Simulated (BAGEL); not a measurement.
# CH7BN− (SMILES C[BH2-]N) at HF/STO-3G (density fitting with qzvpp-jkfit)

Aim: the energy change on altering one bond length of CH7BN− at HF/STO-3G (density fitting with qzvpp-jkfit), from 2 runs. 

The calculation is run with BAGEL 1.2.2.

1 further run of the same task is left out (set aside as unsound or not needed).

### Step 1. Starting point

CH7BN− has 10 atoms, charge -1, and is taken as a singlet. SMILES: `C[BH2-]N`. Geometry: relaxed at GFN2-xTB. This is one conformer, not always the lowest.

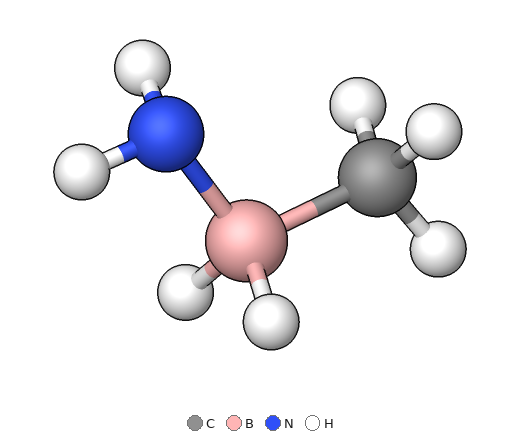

The structure, seen from a chosen angle (carbon grey, boron pink, nitrogen blue, hydrogen white).

### Step 2. The energy at HF/STO-3G (density fitting with qzvpp-jkfit)

input.json reads:

```json
{ "bagel": [

{
  "title": "molecule",
  "basis": "sto-3g",
  "df_basis": "qzvpp-jkfit",
  "angstrom": true,
  "geometry": [
    { "atom": "C", "xyz": [      -0.983210,       0.401740,      -0.623940 ] },
    { "atom": "B", "xyz": [       0.229940,      -0.561220,      -0.068910 ] },
    { "atom": "N", "xyz": [       1.271260,       0.323300,       0.699520 ] },
    { "atom": "H", "xyz": [      -1.726550,      -0.168160,      -1.191560 ] },
    { "atom": "H", "xyz": [      -0.610350,       1.188480,      -1.284240 ] },
    { "atom": "H", "xyz": [      -1.521920,       0.900230,       0.188880 ] },
    { "atom": "H", "xyz": [       0.810380,      -1.112940,      -0.999070 ] },
    { "atom": "H", "xyz": [      -0.251310,      -1.445020,       0.678370 ] },
    { "atom": "H", "xyz": [       1.978550,      -0.285020,       1.108340 ] },
    { "atom": "H", "xyz": [       0.803220,       0.758620,       1.492600 ] }
  ]
},

{ "title": "hf", "charge": -1 },

{ "title": "print", "file": "orbitals.molden", "orbitals": true }

]}
```

Started as:

```
$ BAGEL_NUM_THREADS=1 BAGEL input.json > input.out
```

What it wrote:

```text
* using 1 threads per process

  ===============================================================
  ===============================================================

  *** Geometry ***

  { "atom" : "C", "xyz" : [     -1.857998,      0.759179,     -1.179076 ] },
  { "atom" : "B", "xyz" : [      0.434524,     -1.060552,     -0.130221 ] },
  { "atom" : "N", "xyz" : [      2.402333,      0.610948,      1.321901 ] },
  { "atom" : "H", "xyz" : [     -3.262707,     -0.317776,     -2.251722 ] },
  { "atom" : "H", "xyz" : [     -1.153394,      2.245902,     -2.426862 ] },
  { "atom" : "H", "xyz" : [     -2.876012,      1.701188,      0.356931 ] },
  { "atom" : "H", "xyz" : [      1.531396,     -2.103152,     -1.887969 ] },
  { "atom" : "H", "xyz" : [     -0.474907,     -2.730692,      1.281934 ] },
  { "atom" : "H", "xyz" : [      3.738918,     -0.538610,      2.094459 ] },
  { "atom" : "H", "xyz" : [      1.517866,      1.433584,      2.820605 ] },

  Number of auxiliary basis functions:      353

  Since a DF basis is specified, we compute 2- and 3-index integrals:
    o Being stored without compression. Storage requirement is 0.001 GB

  Number of basis functions:       22
  Number of electrons      :       25

    * METHOD: MOLECULE                             0.08

  *** RHF ***

  === Nuclear Repulsion ===
    71.9886340069

      * DIIS with orbital gradients will be used.

  === RHF iteration (sto-3g) ===
      0       -119.42485772          0.01796713           0.01
      1       -119.47908248          0.00361903           0.00
      2       -119.48167821          0.00091435           0.00
      3       -119.48188210          0.00009439           0.00
      4       -119.48188529          0.00002821           0.00
      5       -119.48188567          0.00000393           0.00
      6       -119.48188568          0.00000100           0.00
      7       -119.48188568          0.00000013           0.00
      8       -119.48188568          0.00000002           0.00
      9       -119.48188568          0.00000001           0.00
    * SCF iteration converged.

    * Permanent dipole moment:
           (    0.287297,    -0.611717,    -0.443396) a.u.

    * METHOD: HF                                   0.10

    * METHOD: PRINT                                0.00

  ===============================================================
```

It took 0.34 s on 1 thread of Arm Neoverse V2, shared host.

### Step 3. The distorted shape

input.json reads:

```json
{ "bagel": [

{
  "title": "molecule",
  "basis": "sto-3g",
  "df_basis": "qzvpp-jkfit",
  "angstrom": true,
  "geometry": [
    { "atom": "C", "xyz": [   -0.912998,    0.336436,   -0.742912 ] },
    { "atom": "B", "xyz": [    0.300152,   -0.626524,   -0.187882 ] },
    { "atom": "N", "xyz": [    1.341472,    0.257996,    0.580548 ] },
    { "atom": "H", "xyz": [   -1.656338,   -0.233464,   -1.310532 ] },
    { "atom": "H", "xyz": [   -0.540138,    1.123176,   -1.403212 ] },
    { "atom": "H", "xyz": [   -1.451708,    0.834926,    0.069908 ] },
    { "atom": "H", "xyz": [    0.880592,   -1.178244,   -1.118042 ] },
    { "atom": "H", "xyz": [   -0.181098,   -1.510324,    0.559398 ] },
    { "atom": "H", "xyz": [    2.048762,   -0.350324,    0.989368 ] },
    { "atom": "H", "xyz": [    0.803220,    0.758620,    1.492600 ] }
  ]
},
{
  "title": "hf",
  "charge": -1
},
{
  "title": "print",
  "file": "orbitals.molden",
  "orbitals": true
}

]}
```

Started as:

```
$ BAGEL_NUM_THREADS=1 BAGEL input.json > input.out
```

What it wrote:

```text
* using 1 threads per process

  ===============================================================
  ===============================================================

  *** Geometry ***

  { "atom" : "C", "xyz" : [     -1.725316,      0.635772,     -1.403900 ] },
  { "atom" : "B", "xyz" : [      0.567205,     -1.183959,     -0.355046 ] },
  { "atom" : "N", "xyz" : [      2.535015,      0.487542,      1.097077 ] },
  { "atom" : "H", "xyz" : [     -3.130025,     -0.441183,     -2.476547 ] },
  { "atom" : "H", "xyz" : [     -1.020713,      2.122495,     -2.651686 ] },
  { "atom" : "H", "xyz" : [     -2.743331,      1.577781,      0.132107 ] },
  { "atom" : "H", "xyz" : [      1.664078,     -2.226558,     -2.112793 ] },
  { "atom" : "H", "xyz" : [     -0.342226,     -2.854099,      1.057109 ] },
  { "atom" : "H", "xyz" : [      3.871599,     -0.662016,      1.869635 ] },
  { "atom" : "H", "xyz" : [      1.517866,      1.433584,      2.820605 ] },

  Number of auxiliary basis functions:      353

  Since a DF basis is specified, we compute 2- and 3-index integrals:
    o Being stored without compression. Storage requirement is 0.001 GB

  Number of basis functions:       22
  Number of electrons      :       25

    * METHOD: MOLECULE                             0.08

  *** RHF ***

  === Nuclear Repulsion ===
    71.3881521873

      * DIIS with orbital gradients will be used.

  === RHF iteration (sto-3g) ===
      0       -119.40755888          0.01886809           0.01
      1       -119.46427494          0.00419459           0.00
      2       -119.46744823          0.00104638           0.00
      3       -119.46770836          0.00012256           0.00
      4       -119.46771400          0.00004271           0.00
      5       -119.46771492          0.00000835           0.00
      6       -119.46771495          0.00000266           0.00
      7       -119.46771495          0.00000049           0.00
      8       -119.46771495          0.00000013           0.00
      9       -119.46771495          0.00000003           0.00
     10       -119.46771495          0.00000001           0.00
    * SCF iteration converged.

    * Permanent dipole moment:
           (    0.263623,    -0.559738,    -0.368790) a.u.

    * METHOD: HF                                   0.10

    * METHOD: PRINT                                0.00

  ===============================================================
```

Wall time 0.34 s (1 thread of Arm Neoverse V2, shared host).

### Step 4. Outcome

Level: HF/STO-3G (density fitting with qzvpp-jkfit).

| quantity | value |
| --- | --- |
| first shape: total energy | -119.48189 Eh |
| first shape: HOMO energy | -0.65 eV |
| first shape: LUMO energy | 23.90 eV |
| first shape: HOMO–LUMO gap (to an unbound level, set by the basis) | 24.56 eV |
| distorted shape: total energy | -119.46771 Eh |
| distorted shape: HOMO energy | -0.68 eV |
| distorted shape: LUMO energy | 21.48 eV |
| distorted shape: HOMO–LUMO gap (to an unbound level, set by the basis) | 22.16 eV |
| energy change with the N3–H10 bond stretched from 1.019 to 1.171 Å | 0.386 eV |

What this shows: With the N3–H10 bond stretched from 1.019 to 1.171 Å the energy rises by 0.39 eV (37.2 kJ/mol). The first shape isn't relaxed at this level, so the change isn't measured from a minimum. The minimal basis adds a large error of its own.
